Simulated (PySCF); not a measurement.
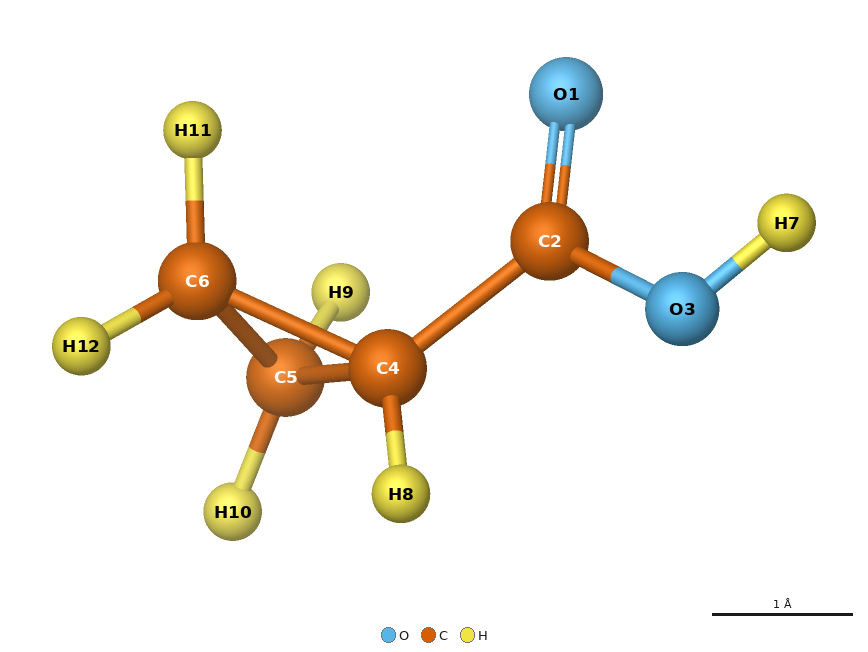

Orthographic view with a scale bar. Geometry: an end point of a reaction path computed with GFN2-xTB.

Reconstruct the coordinates (Å) as seen: x to the right, y up, z towards the viewer, origin at the mean of the atomic positions.

```xyz
12
C4H6O2
O    1.25   1.51  -0.22
C    1.13   0.46   0.35
O    2.08  -0.02   1.16
C   -0.03  -0.45   0.25
C   -0.76  -0.51  -1.07
C   -1.39   0.18   0.08
H    2.83   0.59   1.21
H    0.06  -1.35   0.84
H   -0.37   0.10  -1.87
H   -1.14  -1.47  -1.38
H   -1.43   1.26   0.06
H   -2.22  -0.29   0.59
```

Time and hardware: the PBE0/pcSseg-1 NMR shielding run behind this (12 atoms in its input) took 9.1 s on one thread of Arm Neoverse V1, with a peak memory of 0.64 GiB. The host was shared with other jobs.
